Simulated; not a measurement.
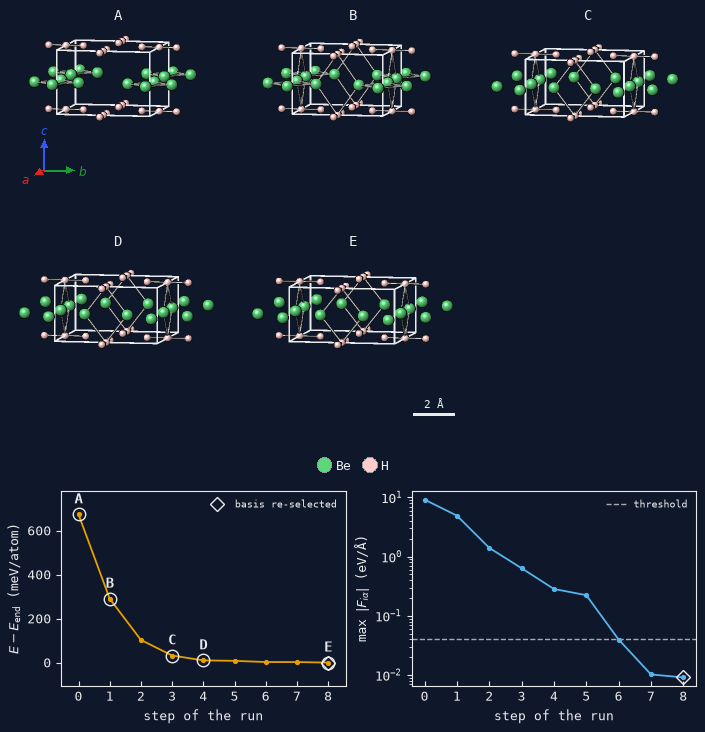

Frames of a relaxation of a crystal of Be2H3 (a generated structure, set up in P4/mmm) (coarse preliminary run), marked on the history of the run. The picture is a ball-and-stick view of the cell of the calculation, seen slightly off an axis.

These are results of an electronic-structure code, DFT PBE, scalar-relativistic, plane waves, PAW, not measurements.

The input:
```yaml
crystal:
  lattice:
    - [4.71790946, 0.0, 0.0]
    - [0.0, 4.71790946, 0.0]
    - [0.0, 0.0, 3.19631159]
  atoms:
    - { symbol: Be, position: [0.23583505, 0.0, 0.5] }
    - { symbol: Be, position: [0.76416495, 0.0, 0.5] }
    - { symbol: Be, position: [0.0, 0.23583505, 0.5] }
    - { symbol: Be, position: [0.0, 0.76416495, 0.5] }
    - { symbol: H, position: [0.0, 0.5, 0.0] }
    - { symbol: H, position: [0.5, 0.0, 0.0] }
    - { symbol: H, position: [0.8134131, 0.5, 0.0] }
    - { symbol: H, position: [0.1865869, 0.5, 0.0] }
    - { symbol: H, position: [0.5, 0.8134131, 0.0] }
    - { symbol: H, position: [0.5, 0.1865869, 0.0] }
basis:
  ecutwfc: 420
kpoints:
  mp_grid: { grid: [4, 4, 6] }
hamiltonian:
  xc: pbe
scf:
  occupations: { method: gaussian, width: 0.1 }
  lower_state_search: "off"
output:
  forces: true
  stress: true
  eigenvalues: true
relax:
  adjacent_minimum: "off"
  f_tol: 0.04
  max_steps: 70
  cell: { stress_tol: 0.4 }
```

Command:
```bash
dft run input.yaml --threads 1 --pin off --max-ram 2560MiB --backend cpu --events-out ev --progress --plain --runs-dir out
```

Q: What happens along the run?

A: Over 7 accepted moves (8 points after the start) the energy falls by 673 meV per atom. Largest force component: 9.2 eV/Å at the start, 0.0091 eV/Å at the end. The pressure goes from 28.04 to 0.21 GPa. At 1 point the geometry stayed and the basis and grid were re-selected for the new cell (energy shift of 2.6 meV per atom at most each time). The largest moves relative to the cell, 0.32 Å, are those of Be1, Be2, Be3 and Be4. Be1 goes along +a. Largest moves by element: Be 0.32 Å, H 0.05 Å. The drawn cell changes as follows: a = b 4.718 → 5.335 Å (+13.1 %), c 3.196 → 2.717 Å (−15.0 %); the volume changes by +8.7 %. Near-neighbour distances that change, for instance: Be1–Be3 1.574 → 2.238 Å, Be1–H6 2.027 → 1.739 Å, H5–H7 0.880 → 1.047 Å. Near contacts open: Be1–Be3 (1.57 → 2.24 Å), Be1–Be4 (1.57 → 2.24 Å), Be2–Be3 (1.57 → 2.24 Å), Be2–Be4 (1.57 → 2.24 Å). The space group stays P4/mmm (No. 123). Energy changes below include the shifts from bases selected anew. From step 0 to 1: H atoms move most (0.14 Å), volume −9.7 %, energy −383 meV per atom. From step 1 to 3: Be atoms move most (0.12 Å), volume +7.2 %, energy −258 meV per atom. From step 3 to 4: H atoms move most (0.05 Å), volume +9.1 %, energy −22.3 meV per atom. From step 4 to 8: H atoms move most (0.03 Å), volume +2.9 %, energy −10.1 meV per atom.

```json
{"step": "0", "E − E(0), meV/atom": "0.00", "largest force component, eV/Å": "9.1919", "pressure, GPa": "28.04", "volume, Å³/atom": "7.115", "note": ""}
{"step": "1", "E − E(0), meV/atom": "-382.99", "largest force component, eV/Å": "4.9294", "pressure, GPa": "18.92", "volume, Å³/atom": "6.424", "note": ""}
{"step": "2", "E − E(0), meV/atom": "-570.23", "largest force component, eV/Å": "1.4057", "pressure, GPa": "10.78", "volume, Å³/atom": "6.516", "note": ""}
{"step": "3", "E − E(0), meV/atom": "-641.01", "largest force component, eV/Å": "0.6368", "pressure, GPa": "5.18", "volume, Å³/atom": "6.887", "note": ""}
{"step": "4", "E − E(0), meV/atom": "-663.26", "largest force component, eV/Å": "0.2838", "pressure, GPa": "0.90", "volume, Å³/atom": "7.515", "note": ""}
{"step": "5", "E − E(0), meV/atom": "-665.24", "largest force component, eV/Å": "0.2233", "pressure, GPa": "-0.25", "volume, Å³/atom": "7.820", "note": ""}
{"step": "6", "E − E(0), meV/atom": "-670.68", "largest force component, eV/Å": "0.0396", "pressure, GPa": "-0.15", "volume, Å³/atom": "7.754", "note": ""}
{"step": "7", "E − E(0), meV/atom": "-670.77", "largest force component, eV/Å": "0.0102", "pressure, GPa": "0.06", "volume, Å³/atom": "7.734", "note": ""}
{"step": "8", "E − E(0), meV/atom": "-673.35", "largest force component, eV/Å": "0.0091", "pressure, GPa": "0.21", "volume, Å³/atom": "7.734", "note": "same geometry, new basis"}
```

Time and hardware: the PBE cell relaxation behind this (10 atoms in its input) took 15 s (wall time) on one thread of Arm Neoverse V2, with a peak memory of 0.32 GiB. The host was shared, and the program was a development build.
